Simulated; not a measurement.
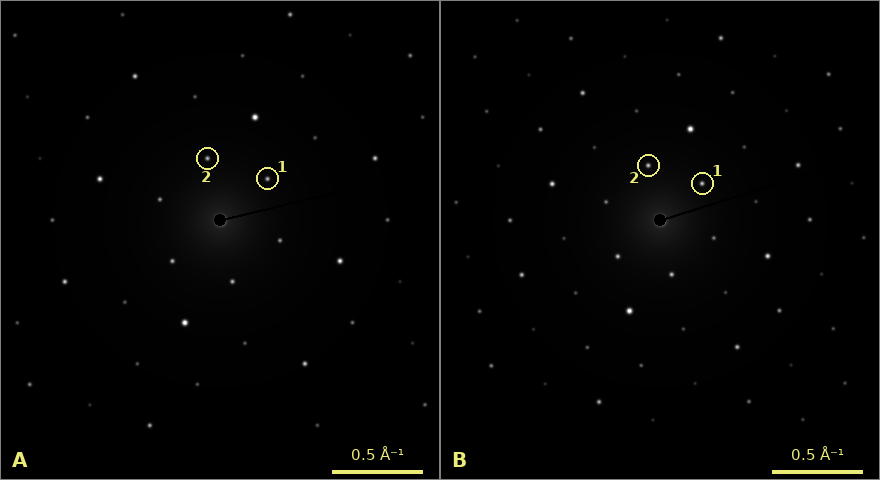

Kinematic electron diffraction patterns (200 kV, B = 0.5 Å², same scale) along [101] of the run's own cell, for the start and the end of one relaxation of NaAs3H4 with DFT, PAW plane waves, pbe. k mesh 6×6×6. The start is a generated model structure, and the relaxation ends in the nearest stationary point of its symmetry, not necessarily the ground state. Spot 1 is -1 -1 1 and spot 2 is 0 -1 0 in both.

Start structure:

```yaml
crystal:
  lattice:
    - [1.86416, 3.22883, 0.00000]
    - [-1.86416, 3.22883, 0.00000]
    - [0.00000, -2.15255, 9.39657]
  atoms:
    - { symbol: Na, position: [0.50000, 0.50000, 0.50000] }
    - { symbol: H, position: [0.09568, 0.09568, 0.28704] }
    - { symbol: H, position: [0.90432, 0.90432, 0.71296] }
    - { symbol: H, position: [0.29908, 0.29908, 0.89724] }
    - { symbol: H, position: [0.70092, 0.70092, 0.10276] }
    - { symbol: As, position: [0.22053, 0.22053, 0.66159] }
    - { symbol: As, position: [0.77947, 0.77947, 0.33841] }
    - { symbol: As, position: [0.00000, 0.00000, 0.00000] }
```

### Which pattern belongs to the start structure, and which to the relaxed one?

B is the start: its cell gives d(1) = 3.208 Å, d(2) = 3.208 Å and an angle of 61.3°. A is the relaxed structure, with d(1) = 2.845 Å (-11.3 %), d(2) = 2.845 Å (-11.3 %) and 60.6°.

### Name reflections whose intensity changes strongly on relaxation.

2 -1 -2 goes from 9.1 to 4.4 % of the strongest spot.

### What did the relaxation do to the structure and the energy?

The volume changed by +1.3 % to 14.32 Å³ an atom; with the mean shift removed, the atoms moved by up to 0.80 Å relative to the cell; the space group stayed R-3m (No. 166); the free energy fell by 400 meV an atom. Relaxed cell: a = 3.295 Å, b = 3.295 Å, c = 12.336 Å, α = 97.67°, β = 97.67°, γ = 60.00°.

Run time: the run behind this (8 atoms in its input) took 78 s of wall time on 2 threads (processor not recorded). Launch command: `dft run input.yaml --threads 2 --pin off --max-ram 3584MiB --backend cpu --events-out ev --progress --plain --runs-dir out`. The program was a development build.
